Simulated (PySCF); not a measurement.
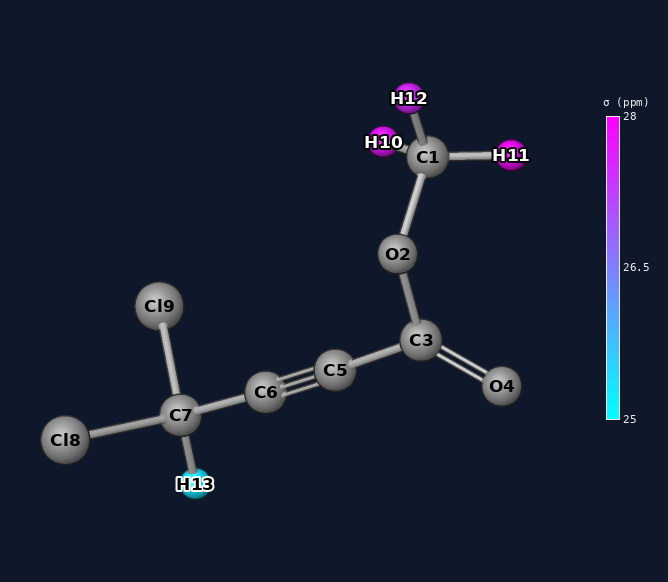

Atoms are coloured by their isotropic NMR shieldings (H only, the others grey). Geometry: an image of a reaction path computed with GFN2-xTB, not a minimum. Method: GIAO PBE0/pcSseg-1 NMR shielding, non-relativistic, gas phase (PySCF 2.14.0).

List the isotropic NMR shieldings of the H atoms.

```csv
atom,σ (ppm)
H10,27.71
H11,27.87
H12,27.52
H13,25.29
```

Run time: the PBE0/pcSseg-1 NMR shielding run behind this (13 atoms in its input) took 48 s (wall time) on one thread of Arm Neoverse N1, with a peak memory of 0.85 GiB. The host was shared with other jobs.
